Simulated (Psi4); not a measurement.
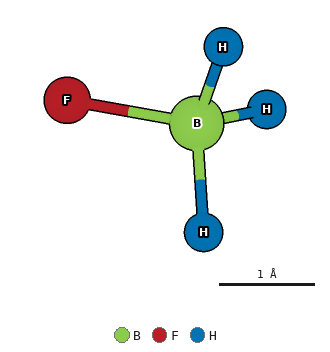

Fig. 1: The input geometry (ball-and-stick view, seen at a tilt).

Run report: BH₃F (charge −1), excited-state calculation (part 1 of 2)

The run: excited-state calculation of BH₃F, charge −1. Method and program: EOM-CCSD/6-31+G*, UHF, ZORA (Psi4 1.11).

The geometry comes from this level: GFN2-xTB (4 decimals).

The input (bfh3.py)
```python
import psi4
from rdkit import Chem

psi4.set_memory(1600000000)
psi4.set_num_threads(1)
psi4.set_output_file('psi4.out', False)

rd = Chem.SDMolSupplier('bfh3.sdf', removeHs=False, sanitize=False)[0]
xyz = rd.GetConformer().GetPositions()
atoms = '\n'.join(f'{a.GetSymbol()} {x:.4f} {y:.4f} {z:.4f}' for a, (x, y, z) in zip(rd.GetAtoms(), xyz))
geom = psi4.geometry('-1 1\n' + atoms + '\nsymmetry c1')

psi4.set_options(dict(reference='uhf', freeze_core=True, scf_type='pk', roots_per_irrep=[2], ints_tolerance=1e-07, relativistic='zora'))

result = psi4.energy('eom-ccsd/6-31+G*')
print('E =', round(result, 9))
```

File bfh3.sdf
```

     RDKit          3D

  5  4  0  0  0  0  0  0  0  0999 V2000
   -0.0003    0.0004   -0.0571 B   0  0  0  0  0  0  0  0  0  0  0  0
    0.0125   -0.0209    1.3892 F   0  0  0  0  0  0  0  0  0  0  0  0
    1.1601    0.0117   -0.4543 H   0  0  0  0  0  0  0  0  0  0  0  0
   -0.5906    1.0127   -0.4241 H   0  0  0  0  0  0  0  0  0  0  0  0
   -0.5817   -1.0038   -0.4537 H   0  0  0  0  0  0  0  0  0  0  0  0
  2  1  1  0
  3  1  1  0
  4  1  1  0
  5  1  1  0
M  CHG  1   1  -1
M  END
$$$$
```

Hardware: 1 thread of Intel Xeon (Granite Rapids), 192 GiB of memory available, shared host.

Launch command:
```bash
python bfh3.py
```

Log
```
Psi4 1.11 release

Relativistic analytic gradients are not implemented yet, re-routing to finite differences.

   => Loading Basis Set <=

    Name: 6-31+G*
    Role: ORBITAL
    Keyword: BASIS

         ---------------------------------------------------------
                                   SCF
                              UHF Reference
                        1 Threads,   1525 MiB Core
         ---------------------------------------------------------

  ==> Geometry <==

    Molecular point group: c1
    Full point group: C1

    Geometry (in Angstrom), charge = -1, multiplicity = 1:

       Center              X                  Y                   Z               Mass
    ------------   -----------------  -----------------  -----------------  -----------------
         B           -0.007017342772     0.011659109349    -0.796444580974    11.009305360000
         F            0.005782657228    -0.009640890651     0.649855419026    18.998403162730
         H            1.153382657228     0.022959109349    -1.193644580974     1.007825032230
         H           -0.597317342772     1.023959109349    -1.163444580974     1.007825032230
         H           -0.588417342772    -0.992540890651    -1.193044580974     1.007825032230

  Running in c1 symmetry.

  Rotational constants: A =      4.11306  B =      0.79163  C =      0.79156 [cm^-1]
  Rotational constants: A = 123306.58089  B =  23732.32208  C =  23730.44949 [MHz]
  Nuclear repulsion =   30.297416976809494

  Charge       = -1
  Multiplicity = 1
  Electrons    = 18
  Nalpha       = 9
  Nbeta        = 9

  ==> Algorithm <==

  SCF Algorithm Type is PK.
  DIIS enabled.
  MOM disabled.
  Fractional occupation disabled.
  Guess Type is SAD.
  Energy threshold   = 1.00e-08
  Density threshold  = 1.00e-08
  Integral threshold = 1.00e-07

  ==> Primary Basis <==

  Basis Set: 6-31+G*
    Blend: 6-31+G*
    Number of shells: 22
    Number of basis functions: 44
    Number of Cartesian functions: 44
    Spherical Harmonics?: false
    Max angular momentum: 2

  ==> Integral Setup <==

  Using in-core PK algorithm.
   Calculation information:
      Number of atoms:                   5
      Number of AO shells:              22
      Number of primitives:             46
      Number of atomic orbitals:        44
      Number of basis functions:        44

      Integral cutoff                 1.00e-07
      Number of threads:                 1

  Performing in-core PK
  Using 981090 doubles for integral storage.
  We computed 31862 shell quartets total.
  Whereas there are 32131 unique shell quartets.

  ==> DiskJK: Disk-Based J/K Matrices <==

    J tasked:                  Yes
    K tasked:                  Yes
    wK tasked:                  No
    Memory [MiB]:             1144
    Schwarz Cutoff:          1E-07

 OEINTS: Using relativistic (ZORA) kinetic integrals.

        ____  ____  ___  ___
       /_  / / __ \/ _ \/ _ |
        / /_/ /_/ / , _/ __ |
       /___/\____/_/|_/_/ |_|
      ========================

  ==> ZORA Details <==
    Total number of grid points: 1241370
    Total number of batches: 8265
    Using 1 thread(s)

  Minimum eigenvalue in the overlap matrix is 3.3977322132E-03.
  Reciprocal condition number of the overlap matrix is 4.9632730206E-04.
    Using symmetric orthogonalization.

  ==> Pre-Iterations <==

  SCF Guess: Superposition of Atomic Densities via on-the-fly atomic UHF (no occupation information).

   -------------------------
    Irrep   Nso     Nmo
   -------------------------
     A         44      44
   -------------------------
    Total      44      44
   -------------------------

  ==> Iterations <==

                        Total Energy        Delta E     RMS |[F,P]|

   @UHF iter SAD:  -125.08706222578402   -1.25087e+02   0.00000e+00
   @UHF iter   1:  -125.97577536465353   -8.88713e-01   8.52104e-03 ADIIS/DIIS
   @UHF iter   2:  -126.02888650737079   -5.31111e-02   5.23177e-03 ADIIS/DIIS
   @UHF iter   3:  -126.04480370706101   -1.59172e-02   6.05850e-04 ADIIS/DIIS
   @UHF iter   4:  -126.04518501554797   -3.81308e-04   1.56072e-04 ADIIS/DIIS
   @UHF iter   5:  -126.04522699557910   -4.19800e-05   2.13883e-05 DIIS
   @UHF iter   6:  -126.04522813226160   -1.13668e-06   4.49188e-06 DIIS
   @UHF iter   7:  -126.04522817850190   -4.62403e-08   8.29022e-07 DIIS
   @UHF iter   8:  -126.04522818015741   -1.65551e-09   1.53048e-07 DIIS
   @UHF iter   9:  -126.04522818021942   -6.20162e-11   1.77208e-08 DIIS
   @UHF iter  10:  -126.04522818022035   -9.23706e-13   2.82981e-09 DIIS
  Energy and wave function converged.

  ==> Post-Iterations <==

   @Spin Contamination Metric:  -2.131628207E-14
   @S^2 Expected:                0.000000000E+00
   @S^2 Observed:               -2.131628207E-14
   @S   Expected:                0.000000000E+00
   @S   Observed:                0.000000000E+00

    Orbital Energies [Eh]
    ---------------------

    Alpha Occupied:

       1A    -26.063118     2A     -7.346951     3A     -1.294362
       4A     -0.496538     5A     -0.385644     6A     -0.385595
       7A     -0.345463     8A     -0.187548     9A     -0.187233

    Alpha Virtual:

      10A      0.229534    11A      0.242392    12A      0.243443
      13A      0.243478    14A      0.520563    15A      0.546236
      16A      0.560645    17A      0.560854    18A      0.571023
      19A      0.571129    20A      0.666214    21A      0.685347
      22A      0.932506    23A      0.932827    24A      1.040853
      25A      1.379049    26A      1.379659    27A      1.425650
      28A      1.517688    29A      1.758503    30A      1.758543
      31A      2.108073    32A      2.136863    33A      2.136874
      34A      2.249748    35A      2.250459    36A      2.382852
      37A      2.427390    38A      2.523826    39A      2.524191
      40A      2.812492    41A      2.812522    42A      3.610842
      43A      4.195677    44A      5.508849

    Beta Occupied:

       1A    -26.063118     2A     -7.346951     3A     -1.294362
       4A     -0.496538     5A     -0.385644     6A     -0.385595
       7A     -0.345463     8A     -0.187548     9A     -0.187233

    Beta Virtual:

      10A      0.229534    11A      0.242392    12A      0.243443
      13A      0.243478    14A      0.520563    15A      0.546236
      16A      0.560645    17A      0.560854    18A      0.571023
      19A      0.571129    20A      0.666214    21A      0.685347
      22A      0.932506    23A      0.932827    24A      1.040853
      25A      1.379049    26A      1.379659    27A      1.425650
      28A      1.517688    29A      1.758503    30A      1.758543
      31A      2.108073    32A      2.136863    33A      2.136874
      34A      2.249748    35A      2.250459    36A      2.382852
      37A      2.427390    38A      2.523826    39A      2.524191
      40A      2.812492    41A      2.812522    42A      3.610842
      43A      4.195677    44A      5.508849

    Final Occupation by Irrep:
              A
    DOCC [     9 ]
    SOCC [     0 ]
    NA   [     9 ]
    NB   [     9 ]

  @UHF Final Energy:  -126.04522818022035

   => Energetics <=

    Nuclear Repulsion Energy =             30.2974169768094939
    One-Electron Energy =                -239.3003860903323243
    Two-Electron Energy =                  82.9577409333024747
    Total Energy =                       -126.0452281802203487

  UHF NO Occupations:
  HONO-2 :    7  A 2.0000000
  HONO-1 :    8  A 2.0000000
  HONO-0 :    9  A 2.0000000
  LUNO+0 :   10  A 0.0000000
  LUNO+1 :   11  A 0.0000000
  LUNO+2 :   12  A 0.0000000
  LUNO+3 :   13  A 0.0000000

Computation Completed

Properties will be evaluated at   0.000000,   0.000000,   0.000000 [a0]

Properties computed using the SCF density matrix

 Multipole Moments:

 ------------------------------------------------------------------------------------
     Multipole            Electronic (a.u.)      Nuclear  (a.u.)        Total (a.u.)
 ------------------------------------------------------------------------------------

 L = 1.  Multiply by 2.5417464519 to convert [e a0] to [Debye]
 Dipole X            :          0.0376297           -0.0290920            0.0085377
 Dipole Y            :         -0.0638731            0.0489531           -0.0149200
 Dipole Z            :          4.0349707           -3.1816523            0.8533185
 Magnitude           :                                                    0.8534916

 ------------------------------------------------------------------------------------

	total time  =          4 seconds =       0.07 minutes
 MINTS: Wrapper to libmints.

   Calculation information:
      Number of threads:                 1
      Number of atoms:                   5
      Number of AO shells:              22
      Number of SO shells:              22
      Number of primitives:             46
      Number of atomic orbitals:        44
      Number of basis functions:        44

      Number of irreps:                  1
      Integral cutoff                 1.00e-07
      Number of functions per irrep: [  44 ]

 OEINTS: Overlap, kinetic, potential, dipole, and quadrupole integrals
         stored in file 35.

      Computing two-electron integrals...done
      Computed 445567 non-zero two-electron integrals.
        Stored in file 33.

	Wfn Parameters:
	--------------------
	Wavefunction         = CCSD
	Number of irreps     = 1
	Number of MOs        = 44
	Number of active MOs = 42
	AO-Basis             = NONE
	Semicanonical        = false
	Reference            = UHF
	Print Level          = 1

	IRREP	# MOs	# FZDC	# DOCC	# SOCC	# VIRT	# FZVR
	-----	-----	------	------	------	------	------
	 A	   44	    2	    7	    0	    35	    0
	Transforming integrals...
	IWL integrals will be deleted.
	(OO|OO)...
	Presorting SO-basis two-electron integrals.
	Sorting File: SO Ints (nn|nn) nbuckets = 1
	Constructing frozen core operators
	Starting AA/AB first half-transformation.
	Sorting AA/AB half-transformed integrals.
	Starting BB first half-transformation.
	Sorting BB half-transformed integrals.
	First half integral transformation complete.
	Starting AA second half-transformation.
	Starting AB second half-transformation.
	Starting BB second half-transformation.
	Two-electron integral transformation complete.
	(OO|OV)...
	Starting AA second half-transformation.
	Starting AB second half-transformation.
	Starting BB second half-transformation.
	Two-electron integral transformation complete.
	(OO|VV)...
	Starting AA second half-transformation.
	Starting AB second half-transformation.
	Starting BB second half-transformation.
	Two-electron integral transformation complete.
	(OV|OO)...
	Starting AA/AB first half-transformation.
	Sorting AA/AB half-transformed integrals.
	Starting BB first half-transformation.
	Sorting BB half-transformed integrals.
	First half integral transformation complete.
	Starting AA second half-transformation.
	Starting AB second half-transformation.
	Starting BB second half-transformation.
	Two-electron integral transformation complete.
	(OV|OV)...
	Starting AA second half-transformation.
	Starting AB second half-transformation.
	Starting BB second half-transformation.
	Two-electron integral transformation complete.
	(OV|VV)...
	Starting AA second half-transformation.
	Starting AB second half-transformation.
	Starting BB second half-transformation.
	Two-electron integral transformation complete.
	(VV|OO)...
	Starting AA/AB first half-transformation.
	Sorting AA/AB half-transformed integrals.
	Starting BB first half-transformation.
	Sorting BB half-transformed integrals.
	First half integral transformation complete.
	Starting AA second half-transformation.
	Starting AB second half-transformation.
	Starting BB second half-transformation.
	Two-electron integral transformation complete.
	(VV|OV)...
	Starting AA second half-transformation.
	Starting AB second half-transformation.
	Starting BB second half-transformation.
	Two-electron integral transformation complete.
	(VV|VV)...
	Starting AA second half-transformation.
	Starting AB second half-transformation.
	Starting BB second half-transformation.
	Two-electron integral transformation complete.
	Frozen core energy     =   -110.41372940929577

	Size of irrep 0 of <AB|CD> integrals:      0.354 (MW) /      2.832 (MB)
	Total:                                     0.354 (MW) /      2.832 (MB)

	Size of irrep 0 of <ab|cd> integrals:      0.354 (MW) /      2.832 (MB)
	Total:                                     0.354 (MW) /      2.832 (MB)

	Size of irrep 0 of <Ab|Cd> integrals:      1.501 (MW) /     12.005 (MB)
	Total:                                     1.501 (MW) /     12.005 (MB)

	Size of irrep 0 of <IA|BC> integrals:      0.300 (MW) /      2.401 (MB)
	Total:                                     0.300 (MW) /      2.401 (MB)

	Size of irrep 0 of <ia|bc> integrals:      0.300 (MW) /      2.401 (MB)
	Total:                                     0.300 (MW) /      2.401 (MB)

	Size of irrep 0 of <Ia|Bc> integrals:      0.300 (MW) /      2.401 (MB)
	Total:                                     0.300 (MW) /      2.401 (MB)

	Size of irrep 0 of <iA|bC> integrals:      0.300 (MW) /      2.401 (MB)
	Total:                                     0.300 (MW) /      2.401 (MB)

	Size of irrep 0 of tIjAb amplitudes:       0.060 (MW) /      0.480 (MB)
	Total:                                     0.060 (MW) /      0.480 (MB)

	Nuclear Rep. energy          =     30.29741697680949
	SCF energy                   =   -126.04522818022035
	One-electron energy          =    -85.29306529174093
	Two-electron (AA) energy     =      8.20282506153593
	Two-electron (BB) energy     =      8.20282506153593
	Two-electron (AB) energy     =     22.95849950449921
	Two-electron energy          =     39.36414962757107
	Reference energy             =   -126.04522809665613

	total time  =          0 seconds =       0.00 minutes
            **************************
            *                        *
            *        CCENERGY        *
            *                        *
            **************************

    Nuclear Rep. energy (wfn)     =   30.297416976809494
    SCF energy          (wfn)     = -126.045228180220349
    Reference energy    (file100) = -126.045228096656132

    Input parameters:
    -----------------
    Wave function   =     CCSD
    Reference wfn   =     UHF
    Brueckner       =     No
    Memory (Mbytes) =     1600.0
    Maxiter         =     50
    R_Convergence   =     1.0e-07
    E_Convergence   =     1.0e-06
    Restart         =     Yes
    DIIS            =     Yes
    AO Basis        =     NONE
    ABCD            =     NEW
    Cache Level     =     2
    Cache Type      =     LRU
    Print Level     =     1
    Num. of threads =     1
    # Amps to Print =     10
    Print MP2 Amps? =     No
    Analyze T2 Amps =     No
    Print Pair Ener =     No
    Local CC        =     No
    SCS-MP2         =     False
    SCSN-MP2        =     False
    SCS-CCSD        =     False
```

The Psi4 run behind this (5 atoms in its input) took 11 s of wall time on one thread of Intel Xeon 6975P-C (Granite Rapids). The machine was shared, so the time is rough.
